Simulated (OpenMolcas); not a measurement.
# SiH2Br− (SMILES [SiH2-]Br) at 6 levels

Aim: a comparison of 6 runs (HF/STO-3G, HF/def2-SVP, TPSS/STO-3G, B3LYP/6-31G*, PBE0/def2-SVP, BP86/def2-TZVP) of SiH2Br−. 

Program for the calculation: OpenMolcas 26.06.

1 further run of the same task is left out (set aside as unsound or not needed).

### 1 Starting point

SiH2Br− has 4 atoms, charge -1, and is taken as a singlet. SMILES: `[SiH2-]Br`. Geometry: relaxed at GFN2-xTB.

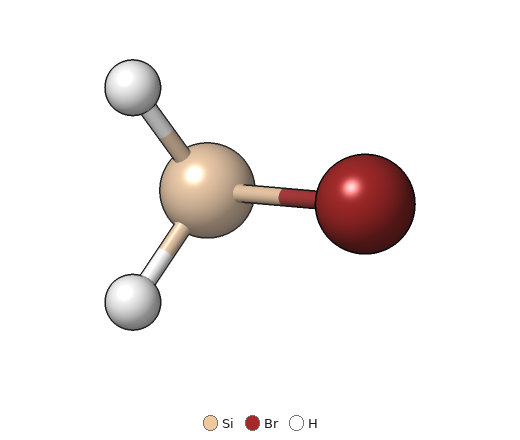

Viewed from a chosen angle; silicon light orange, bromine red, hydrogen white.

### 2 Energy and gradient at HF/STO-3G (run 1)

mol.xyz

```xyz
4

Si    -0.191960    -0.343010    -0.619410
Br     1.687710    -0.271360     0.911070
H     -1.209900    -0.529990     0.461390
H     -0.285850     1.144360    -0.753060
```

job.inp

```
&GATEWAY
 BasLib=$CurrDir
 Coord=mol.xyz
 Basis=STO-3G
 Group=NoSym

&SEWARD

&SCF
 Charge=-1
 Thresholds=1e-10 1e-07 1e-07 1e-05
 PrOrbitals=1 1

&ALASKA
```

The basis set STO-3G is read from a file made from the Basis Set Exchange's data (not shown).

Command:

```sh
export MOLCAS_MEM=1860
pymolcas job.inp > job.log
```

What it wrote:

```text
--- Start Module: gateway ---
[...]
--- Stop Module: gateway /rc=_RC_ALL_IS_WELL_ ---
[...]
      Basis functions           29
[...]
--- Start Module: scf ---
[...]
       Convergence after  12 Iterations
[...]
::    Total SCF energy                              -2831.3046141099
[...]
      Total spin, S                                     0.0000000000
[...]
      Total electronic charge=   52.000000
      Total            charge=   -1.000000
[...]
      Dipole Moment (debye):
      Origin of the operator (angstrom)=    1.1598   -0.2791    0.4984
                   X=  2.2405E+00               Y= -1.8237E-01               Z=  1.4538E+00           Total=  2.6771E+00
      Center of Charge (angstrom)
[...]
--- Stop Module: scf /rc=_RC_ALL_IS_WELL_ ---
--- Start Module: alaska ---
[...]
 *              Molecular gradients               *
 **************************************************
  Irreducible representation: a
 ------------------------------------------------------------------------------------------
                              X                       Y                       Z
 ------------------------------------------------------------------------------------------
  SI1              -6.77436591731606E-03    2.27870158805565E-03   -2.13727881104830E-03
  BR2               1.28485904242766E-02   -1.76220073300715E-03    7.39191613006795E-03
  H3               -1.06053176964807E-02   -1.39677078055319E-02    7.34918541145335E-03
  H4                4.53109318951483E-03    1.34512069504842E-02   -1.26038227304877E-02
 ------------------------------------------------------------------------------------------
--- Stop Module: alaska /rc=_RC_ALL_IS_WELL_ ---
[...]
```

Run time: 1.8 s. Hardware: 1 thread of Arm Neoverse V2, shared host; peak memory 0.37 GiB.

### 3 Energy and gradient at HF/def2-SVP (run 2)

test.input

```
&GATEWAY
  BasLib=$CurrDir
  Coord
  4
  bohr
  Si    -0.36275183    -0.64819496    -1.17051526
  Br     3.18930968    -0.51279608     1.72167278
  H     -2.28637964    -1.00153595     0.87190074
  H     -0.54017821     2.16252699    -1.42307716
  Basis=def2-SVP
  Group=NoSym

&SEWARD

&SCF
  Charge=-1
  Thresholds=1e-10 1e-07 1e-07 1e-05
  PrOrbitals=0

&ALASKA
```

The basis set def2-SVP is read from a file made from the Basis Set Exchange's data (not shown).

Command:

```sh
export MOLCAS_MEM=1860
pymolcas test.input > test.log
```

What it wrote:

```text
--- Start Module: gateway ---
[...]
--- Stop Module: gateway /rc=_RC_ALL_IS_WELL_ ---
[...]
      Basis functions           60
[...]
--- Start Module: scf ---
[...]
       Convergence after  15 Iterations
[...]
::    Total SCF energy                              -2862.1363536780
[...]
      Total spin, S                                     0.0000000000
[...]
      Total electronic charge=   52.000000
      Total            charge=   -1.000000
[...]
      Dipole Moment (debye):
      Origin of the operator (angstrom)=    1.1598   -0.2791    0.4984
                   X=  2.6151E+00               Y=  3.2917E-01               Z=  2.4449E+00           Total=  3.5951E+00
      Center of Charge (angstrom)
[...]
--- Stop Module: scf /rc=_RC_ALL_IS_WELL_ ---
[...]
--- Start Module: alaska ---
[...]
 *              Molecular gradients               *
 **************************************************
  Irreducible representation: a
 ------------------------------------------------------------------------------------------
                              X                       Y                       Z
 ------------------------------------------------------------------------------------------
  SI1              -5.54085412687044E-03    1.37364257345096E-02    1.46391660807694E-02
  BR2              -6.87120541419972E-03   -2.18867081900609E-05   -5.23804533394134E-03
  H3                8.39410591029788E-03   -2.88705669849521E-03   -7.55609041989658E-03
  H4                4.01795363073976E-03   -1.08274823278203E-02   -1.84503032696148E-03
 ------------------------------------------------------------------------------------------
--- Stop Module: alaska /rc=_RC_ALL_IS_WELL_ ---
[...]
```

Wall time 3.3 s (1 thread of Arm Neoverse V2, shared host); peak memory 0.39 GiB.

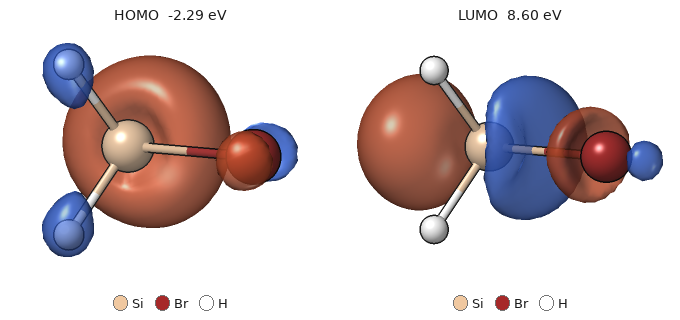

Frontier orbitals of this run, surfaces at ±0.2 Å^-3/2.

Runs 3 to 5 aren't shown in full; the table further down has their settings and results.

### 4 Energy and forces at BP86/def2-TZVP (run 6)

mol.inp

```
&gateway
 baslib=$CurrDir
 coord
 4
 angstrom
 Si      -0.191960      -0.343010      -0.619410
 Br       1.687710      -0.271360       0.911070
 H       -1.209900      -0.529990       0.461390
 H       -0.285850       1.144360      -0.753060
 basis=def2-TZVP
 group=NoSym

&seward
 gridinput
 Grid=UltraFine
 End of Grid

&scf
 charge=-1
 ksdft=2
 1.0 GGA_X_B88
 1.0 GGA_C_P86
 thresholds=1e-10 1e-07 1e-07 1e-05
 prorbitals=1 1

&alaska
```

The basis set def2-TZVP is read from a file made from the Basis Set Exchange's data (not shown).

Command:

```sh
export MOLCAS_MEM=1860
pymolcas mol.inp > mol.log
```

What it wrote:

```text
--- Start Module: gateway ---
[...]
--- Stop Module: gateway /rc=_RC_ALL_IS_WELL_ ---
[...]
      Basis functions           97
[...]
--- Start Module: scf ---
[...]
       Convergence after  18 Iterations
[...]
::    Total KS-DFT energy                           -2865.2200023632
[...]
      Total spin, S                                     0.0000000000
[...]
      Total electronic charge=   52.000000
      Total            charge=   -1.000000
[...]
      Dipole Moment (debye):
      Origin of the operator (angstrom)=    1.1598   -0.2791    0.4984
                   X=  2.8064E+00               Y=  2.4181E-01               Z=  2.4704E+00           Total=  3.7466E+00
      Center of Charge (angstrom)
[...]
--- Stop Module: scf /rc=_RC_ALL_IS_WELL_ ---
[...]
--- Start Module: alaska ---
[...]
 *              Molecular gradients               *
 **************************************************
  Irreducible representation: a
 ------------------------------------------------------------------------------------------
                              X                       Y                       Z
 ------------------------------------------------------------------------------------------
  SI1              -1.02059775019576E-02    1.82906290233626E-02    1.73780979703153E-02
  BR2              -4.45982544942325E-03   -3.87744103157922E-04   -3.91160537370183E-03
  H3                1.04015519176786E-02   -3.38284967327407E-03   -1.07510214730246E-02
  H4                4.26425103367867E-03   -1.45200352469348E-02   -2.71547112350357E-03
 ------------------------------------------------------------------------------------------
--- Stop Module: alaska /rc=_RC_ALL_IS_WELL_ ---
[...]
```

It took 27 s on 1 thread of Arm Neoverse V2, shared host; peak memory 0.54 GiB.

### 5 Overview of the runs

| run | level | integration grid | Cartesian functions | energy (Eh) | HOMO energy (eV) | LUMO energy (eV) | HOMO–LUMO gap (eV) | wall time |
| --- | --- | --- | --- | --- | --- | --- | --- | --- |
| 1 | HF/STO-3G | – | no | -2831.304614 | 1.74 | 16.61 | 14.87 | 1.8 s |
| 2 | HF/def2-SVP | – | no | -2862.136354 | -2.29 | 8.60 | 10.90 | 3.3 s |
| 3 | TPSS/STO-3G | UltraFine | no | -2833.168592 | 5.82 | 11.27 | 5.44 | 6 s |
| 4 | B3LYP/6-31G* (Cartesian functions) | UltraFine | yes | -2864.633809 | 0.10 | 4.63 | 4.52 | 11 s |
| 5 | PBE0/def2-SVP | UltraFine | no | -2864.069955 | 0.02 | 5.23 | 5.21 | 9.9 s |
| 6 | BP86/def2-TZVP | UltraFine | no | -2865.220002 | 0.58 | 3.67 | 3.09 | 27 s |

### 6 Results

```
                                                    quantity           value
                                         run 6: total energy  -2865.22000 Eh
                                          run 6: HOMO energy         0.58 eV
                                          run 6: LUMO energy         3.67 eV
run 6: HOMO–LUMO gap (to an unbound level, set by the basis)         3.09 eV
                             run 6: largest force on an atom      1.400 eV/Å
```

In words: The HOMO–LUMO gap runs from 3.09 eV (BP86/def2-TZVP) to 14.87 eV (HF/STO-3G). The two ends differ in method and basis. The empty levels of an anion lie above zero and hang on the basis. Totals of different functionals can't be ranked against each other. In runs 1, 3, 4, 5, 6 the HOMO lies above zero, so the outermost electron may be held by the basis alone. In runs 1, 3 the basis is minimal, so the values are rough. All runs together took 59 s, the longest 27 s.
